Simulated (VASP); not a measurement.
## How biaxial strain in the (110) plane changes SiC (F-43m)

Strain engineering needs slopes: what does biaxial strain in the (110) plane do to the lattice and the band edges of SiC?

Method: LDA; plane waves and PAW (Si, C), in the first sound run; inputs show where later runs differ, in VASP 6.6.1.

## Step 1: The structure

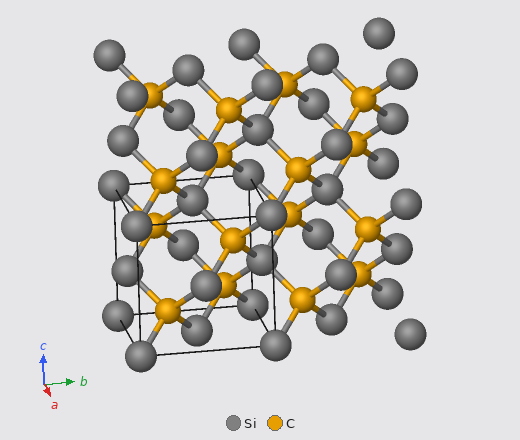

The starting structure, seen slightly off an axis (silicon grey, carbon orange). 1×2×2 cells are drawn. This picture shows the conventional cell, with its axes. Bonds to atoms that aren't drawn are left out. Some periodic images of atoms are drawn too.

Coordinates:

```xyz
2
Lattice="0.0000 2.1800 2.1800 2.1800 0.0000 2.1800 2.1800 2.1800 0.0000" Properties=species:S:1:pos:R:3 pbc="T T T"
Si    0.0000    0.0000    0.0000
C     1.0900    1.0900    1.0900
```

## Step 2: Relax the crystal, LDA

The series starts from the cell that this level prefers, so that zero strain is near zero stress.

This step took 2 runs in a row; the last is shown.

Level: LDA; plane waves and PAW (Si, C).

Input file INCAR:

```
SYSTEM = SiC
PREC = Accurate
ENCUT = 600
EDIFF = 1E-07
NELM = 120
ISMEAR = 0
SIGMA = 0.02
LREAL = .FALSE.
ALGO = Normal
GGA = CA
NBANDS = 10
LASPH = .TRUE.
LORBIT = 11
LWAVE = .FALSE.
LCHARG = .FALSE.
KPAR = 16
IBRION = 2
NSW = 40
ISIF = 3
EDIFFG = -0.005
POTIM = 0.4
```

Input file POSCAR:

```
SiC
1.0
    0.0000000000      2.1652404209      2.1652404209
    2.1652404209      0.0000000000      2.1652404209
    2.1652404209      2.1652404209      0.0000000000
Si C
1 1
Direct
    0.0000000000      0.0000000000      0.0000000000
    0.2500000000      0.2500000000      0.2500000000
```

Input file KPOINTS:

```
Automatic mesh
0
Gamma
12 12 12
0 0 0
```

PAW data sets: Si and C (LDA family, release 64).

Command:

```
> mpirun -np 16 vasp_std
```

Output:

```text
[banner, memory and clock lines left out]
running   16 mpi-ranks, on    1 nodes
[...]
|                                                                             |
|           W    W    AA    RRRRR   N    N  II  N    N   GGGG   !!!           |
|           W    W   A  A   R    R  NN   N  II  NN   N  G    G  !!!           |
|           W    W  A    A  R    R  N N  N  II  N N  N  G       !!!           |
|           W WW W  AAAAAA  RRRRR   N  N N  II  N  N N  G  GGG   !            |
|           WW  WW  A    A  R   R   N   NN  II  N   NN  G    G                |
|           W    W  A    A  R    R  N    N  II  N    N   GGGG   !!!           |
|                                                                             |
|     For optimal performance we recommend to set                             |
|       NCORE = 2 up to number-of-cores-per-socket                            |
|     NCORE specifies how many cores store one orbital (NPAR=cpu/NCORE).      |
|     This setting can greatly improve the performance of VASP for DFT.       |
[...]
|     Unfortunately you need to use the default for GW and RPA                |
|     calculations (for HF NCORE is supported but not extensively tested      |
|     yet).                                                                   |
|                                                                             |

 LDA part: xc-table for (Slater(with rela. corr.)+CA(PZ))
 , standard interpolation
 POSCAR, INCAR and KPOINTS ok, starting setup
[...]
entering main loop
       N       E                     dE             d eps       ncg     rms          rms(c)
DAV:   1     0.408551955499E+01    0.40855E+01   -0.44454E+03  1504   0.771E+02
DAV:   2    -0.180102019773E+02   -0.22096E+02   -0.20958E+02  1842   0.117E+02
DAV:   3    -0.187329053029E+02   -0.72270E+00   -0.72107E+00  1674   0.186E+01
DAV:   4    -0.187365577239E+02   -0.36524E-02   -0.36521E-02  1648   0.166E+00
[...]
DAV:  11    -0.166448018268E+02   -0.42573E-06   -0.30540E-06  1718   0.119E-02    0.134E-02
DAV:  12    -0.166448016038E+02    0.22293E-06   -0.68107E-07  1496   0.428E-03    0.594E-04
DAV:  13    -0.166448016031E+02    0.76636E-09   -0.28133E-08   750   0.115E-03
   1 F= -.16644802E+02 E0= -.16644802E+02  d E =-.166448E+02
[...]
reached required accuracy - stopping structural energy minimisation
```

Elapsed: 1.8 s, on 16 MPI ranks of Intel Xeon 6975P-C (Granite Rapids), shared host; peak memory 2.1 GiB; 18 s of CPU time.

Lines that name or quote the potential files are left out of all logs, and their timing lines are given in words.

Parts of OUTCAR (step 2):

```text
  Total        0.0011091      0.0011091      0.0011091      0.0000000     -0.0000000     -0.0000000
  in kB        0.0875245      0.0875245      0.0875245      0.0000000     -0.0000000     -0.0000000
  external PRESSURE =       0.0875245 kB  Pullay stress =       0.0000000 kB

 POSITION                                       TOTAL-FORCE (eV/Angst)
 -----------------------------------------------------------------------------------
      0.00000      0.00000      0.00000        -0.000000      0.000000     -0.000000
      1.08262      1.08262      1.08262         0.000000     -0.000000      0.000000
 -----------------------------------------------------------------------------------
    total drift:                                0.000000      0.000000      0.000000

  FREE ENERGIE OF THE ION-ELECTRON SYSTEM (eV)
  ---------------------------------------------------
  free  energy   TOTEN  =       -16.6448016031 eV

  energy  without entropy=      -16.6448016031  energy(sigma->0) =      -16.64480160

 reached required accuracy - stopping structural energy minimisation

[... 3 further parts left out ...]
[key lines of the parts left out:]
E-fermi :   8.4189
```

Numbers from this step:

```
energy(sigma→0) of the program : -16.6448 eV
stress, compression positive   : 0.01 along [110], 0.01 across it (mean), GPa
volume                         : 20.302 Å³
ionic steps                    : 1
```

## Step 3: Strain along the normal, LDA

One member in full: the plane is strained by -1 %, and the strain along the normal is moved by secant steps until the normal stress is under 0.012 GPa or five steps are spent; the atoms relax at each step.

This step took 3 runs, each at a new trial strain with the atoms of the one before; the last is shown.

Level: LDA; plane waves and PAW (Si, C); cell typed or built by script.

Changes to INCAR since step 2:

```diff
@@ -15,7 +15,7 @@
 LCHARG = .FALSE.
-KPAR = 16
-IBRION = 2
-NSW = 40
-ISIF = 3
-EDIFFG = -0.005
-POTIM = 0.4
+KPAR = 4
+IBRION = 1
+NSW = 25
+ISIF = 2
+EDIFFG = -0.004
+POTIM = 0.3
```

Input file POSCAR:

```
SiC
1.0
    0.0143792050      2.1579672220      2.1435880170
    2.1579672220      0.0143792050      2.1435880170
    2.1723464270      2.1723464270      0.0000000000
Si C
1 1
Direct
    0.0006855512      0.0006855512      0.9993144488
    0.2493144488      0.2493144488      0.2506855512
```

KPOINTS is that of step 2.

Command:

```
> mpirun -np 4 vasp_std
```

Output:

```text
[banner, memory and clock lines left out]
running    4 mpi-ranks, on    1 nodes
[...]
LDA part: xc-table for (Slater(with rela. corr.)+CA(PZ))
 , standard interpolation
 POSCAR, INCAR and KPOINTS ok, starting setup
[...]
entering main loop
       N       E                     dE             d eps       ncg     rms          rms(c)
DAV:   1     0.398786195162E+01    0.39879E+01   -0.44408E+03  5808   0.769E+02
DAV:   2    -0.180951120481E+02   -0.22083E+02   -0.21072E+02  7292   0.119E+02
DAV:   3    -0.187792024239E+02   -0.68409E+00   -0.68272E+00  6716   0.184E+01
DAV:   4    -0.187822360174E+02   -0.30336E-02   -0.30333E-02  6438   0.150E+00
[...]
DAV:  11    -0.166368673291E+02   -0.50201E-06   -0.27985E-06  6776   0.119E-02    0.141E-02
DAV:  12    -0.166368671047E+02    0.22438E-06   -0.67359E-07  5808   0.437E-03    0.826E-04
DAV:  13    -0.166368671027E+02    0.20050E-08   -0.52685E-08  2910   0.151E-03
   1 F= -.16636867E+02 E0= -.16636867E+02  d E =-.166369E+02
 BRION: g(F)=  0.447E-05 g(S)=  0.000E+00
[...]
N       E                     dE             d eps       ncg     rms          rms(c)
DAV:   1    -0.166368691566E+02   -0.20519E-05   -0.19026E-04  5632   0.102E-01    0.412E-03
DAV:   2    -0.166368690015E+02    0.15508E-06   -0.20158E-06  6514   0.115E-02    0.182E-03
DAV:   3    -0.166368689044E+02    0.97177E-07   -0.33940E-07  5984   0.401E-03
   2 F= -.16636869E+02 E0= -.16636869E+02  d E =-.180167E-05
 BRION: g(F)=  0.165E-06 g(S)=  0.000E+00 retain N=  1 mean eig= 0.84
 eig:   0.839
 reached required accuracy - stopping structural energy minimisation
```

Wall time 8 s (4 MPI ranks); peak memory 0.67 GiB.

OUTCAR, selected parts (step 3):

```text
  Total        0.4285985      0.4285985      0.6374893     -0.4275507      0.0000000      0.0000000
  in kB       34.3969159     34.3969159     51.1613263    -34.3128263      0.0000000      0.0000000
  external PRESSURE =      39.9850527 kB  Pullay stress =       0.0000000 kB

 POSITION                                       TOTAL-FORCE (eV/Angst)
 -----------------------------------------------------------------------------------
      2.17235      2.17235      0.00319         0.000000      0.000000     -0.001690
      1.08617      1.08617      1.06860         0.000000      0.000000      0.001690
 -----------------------------------------------------------------------------------
    total drift:                                0.000001      0.000001      0.000169

  FREE ENERGIE OF THE ION-ELECTRON SYSTEM (eV)
  ---------------------------------------------------
  free  energy   TOTEN  =       -16.6368689044 eV

  energy  without entropy=      -16.6368689044  energy(sigma->0) =      -16.63686890

[... 1 part as in an earlier step ...]

[... 3 further parts left out ...]
[key lines of the parts left out:]
E-fermi :   8.6237
```

Read from the output:

- energy(sigma→0) of the program: -16.6369 eV
- stress, compression positive: 0.01 along [110], 5.99 across it (mean), GPa
- ionic steps: 2

## Step 4: Band edges, HSE06

Short lines in KPOINTS_OPT sample the zone centre along and across the axis, for masses, and the other valleys.

Level: HSE06; plane waves and PAW (Si, C); cell typed or built by script.

Input file INCAR:

```
SYSTEM = SiC
PREC = Accurate
ENCUT = 600
EDIFF = 1E-06
NELM = 100
ISMEAR = 0
SIGMA = 0.02
LREAL = .FALSE.
ALGO = Normal
LHFCALC = .TRUE.
AEXX = 0.25
GGA = PE
HFSCREEN = 0.2
LASPH = .TRUE.
NBANDS = 9
PRECFOCK = Fast
LWAVE = .FALSE.
LCHARG = .FALSE.
KPAR = 4
```

Input file POSCAR:

```
SiC
1.0
    0.0143792050      2.1579672220      2.1435880170
    2.1579672220      0.0143792050      2.1435880170
    2.1723464270      2.1723464270      0.0000000000
Si C
1 1
Direct
    0.0007448490      0.0007448490      0.9992551510
    0.2492551510      0.2492551510      0.2507448490
```

Input file KPOINTS:

```
Automatic mesh
0
Gamma
6 6 6
0 0 0
```

Input file KPOINTS_OPT:

```
Line mode
6
Line-mode
Reciprocal
  0.00000000   0.00000000   0.00000000
  0.01222374   0.01222374   0.02444749

  0.00000000   0.00000000   0.00000000
 -0.01206192   0.01206192   0.00000000

  0.31000000   0.31000000   0.00000000
  0.50000000   0.50000000   0.00000000

  0.00000000   0.31000000   0.31000000
  0.00000000   0.50000000   0.50000000

  0.45000000   0.45000000   0.45000000
  0.50000000   0.50000000   0.50000000

  0.45000000   0.00000000   0.00000000
  0.50000000   0.00000000   0.00000000

  0.42500000   0.42500000   0.00000000
  0.42511443   0.44217256   0.01728698

  0.50000000   0.50000000   0.50000000
  0.48793808   0.51206192   0.50000000
```

Command:

```
> mpirun -np 4 vasp_std
```

Output:

```text
[banner, memory and clock lines left out]
running    4 mpi-ranks, on    1 nodes
[...]
|                                                                             |
|               ----> ADVICE to this user running VASP <----                  |
|                                                                             |
|     You enforced a specific xc type in the INCAR file but a different       |
|     [... a line on the potential file left out ...]
|     I HOPE YOU KNOW WHAT YOU ARE DOING!                                     |
|                                                                             |

 LDA part: xc-table for (Slater+PW92), standard interpolation
 found WAVECAR, reading the header
 POSCAR, INCAR and KPOINTS ok, starting setup
[...]
reading WAVECAR
 the WAVECAR file was read successfully
 initial charge from wavefunction
 entering main loop
       N       E                     dE             d eps       ncg     rms          rms(c)
DAV:   1    -0.175252920783E+02   -0.17525E+02   -0.80858E-01   830   0.735E+00    0.436E+00
DAV:   2    -0.175272914711E+02   -0.19994E-02   -0.11818E-02  1186   0.965E-01    0.284E+00
DAV:   3    -0.175256989534E+02    0.15925E-02   -0.16496E-03  1138   0.230E-01    0.164E+00
DAV:   4    -0.175252731914E+02    0.42576E-03   -0.37958E-04   890   0.119E-01    0.916E-01
[...]
DAV:   8    -0.175250526447E+02    0.52041E-05   -0.17097E-06   777   0.120E-02    0.943E-02
DAV:   9    -0.175250510788E+02    0.15660E-05   -0.58576E-07   429   0.699E-03    0.539E-02
DAV:  10    -0.175250506687E+02    0.41006E-06   -0.23959E-07   426   0.473E-03
   1 F= -.17525051E+02 E0= -.17525051E+02  d E =-.288715E-29
 Start KPOINTS_OPT (optional k-point list driver)
k-point batch [1-46\48]
       N       E                     dE             ncg
DAV:   1     0.209978115572E+04   -0.10586E+05      852
DAV:   2     0.850988702701E+03   -0.12488E+04     1185
DAV:   3     0.775817940837E+03   -0.75171E+02      931
DAV:   4     0.775335682416E+03   -0.48226E+00     1096
DAV:   5     0.775332377723E+03   -0.33047E-02     1064
DAV:   6     0.775332361758E+03   -0.15965E-04     1158
DAV:   7     0.775332361666E+03   -0.91688E-07     1062
k-point batch [47-48\48]
       N       E                     dE             ncg
DAV:   1     0.128274594431E+05   -0.60637E+03       36
DAV:   2     0.127819463733E+05   -0.45513E+02       52
DAV:   3     0.127794571214E+05   -0.24893E+01       40
DAV:   4     0.127794454432E+05   -0.11678E-01       56
DAV:   5     0.127794453571E+05   -0.86094E-04       40
DAV:   6     0.127794453569E+05   -0.16998E-06       40
```

It took 85 s on 4 MPI ranks; peak memory 1.1 GiB.

OUTCAR, selected parts (step 4):

```text
  LATTYP: Found a body centered orthorhombic cell.
 ALAT       =     3.0314912458
 B/A-ratio  =     1.0134160155
 C/A-ratio  =     1.4142135624

 Subroutine GETGRP returns: Found  4 space group operations
 (whereof  4 operations were pure point group operations)

The static configuration has the point symmetry C_2v.

 Found     46 irreducible k-points:

   k-points           NKPTS =     46   k-points in BZ     NKDIM =    216   number of bands    NBANDS=      9

   dimension x,y,z NGX =    24 NGY =   24 NGZ =   28
   dimension x,y,z NGXF=    48 NGYF=   48 NGZF=   56

   ENCUT  =  600.0 eV  44.10 Ry    6.64 a.u.   6.08  6.08  6.14*2*pi/ulx,y,z

   NELECT =       8.0000    total number of electrons

  exchange ACFDT corr.  =         0.00000000  see jH, gK, PRB 81, 115126

 E-fermi :   8.2375

 k-point     1 :       0.0000    0.0000    0.0000
  band No.  band energies     occupation
      1      -9.2386      2.00000
      2       7.9437      2.00000
      3       8.0585      2.00000
      4       8.0850      2.00000
      5      15.9909      0.00000
      6      16.7702      0.00000
      7      16.9635      0.00000
      8      17.0797      0.00000
      9      24.2498      0.00000

 k-point     2 :       0.1667   -0.0000    0.0000
  band No.  band energies     occupation
      1      -8.6304      2.00000
      2       5.4925      2.00000
      3       7.5757      2.00000
      4       7.7033      2.00000
      5      15.8972      0.00000
      6      17.3525      0.00000
      7      17.5436      0.00000
      8      18.3315      0.00000
      9      22.4745      0.00000

 POSITION                                       TOTAL-FORCE (eV/Angst)
 -----------------------------------------------------------------------------------
      2.17235      2.17235      0.00319        -0.000000     -0.000000     -0.009447
      1.08617      1.08617      1.06860         0.000000      0.000000      0.009447
 -----------------------------------------------------------------------------------
    total drift:                                0.000001      0.000001      0.000086

  FREE ENERGIE OF THE ION-ELECTRON SYSTEM (eV)
  ---------------------------------------------------
  free  energy   TOTEN  =       -17.5250506687 eV

  energy  without entropy=      -17.5250506687  energy(sigma->0) =      -17.52505067

[... 1 part as in an earlier step ...]

[... 7 further parts left out ...]
```

Read from the output:

```
energy(sigma→0) of the program : -17.5251 eV
```

[end of part 1 of 2]

[Lines on the potential files, build, host, timing and source positions are cut from VASP's logs without a mark.]

[Logs are printed without paths, hosts, clocks, repeated set-up lines and the standing remarks that a program may print on its own settings, such as how far it seeks lower states.]

[Hosts, paths, dates, database ids (printed as entryN), source tags and the programs' standing remarks are cut or masked in the printed files.]

[In band tables of VASP the shares of atoms and orbitals are scaled to a sum of 1 inside the atoms' spheres.]
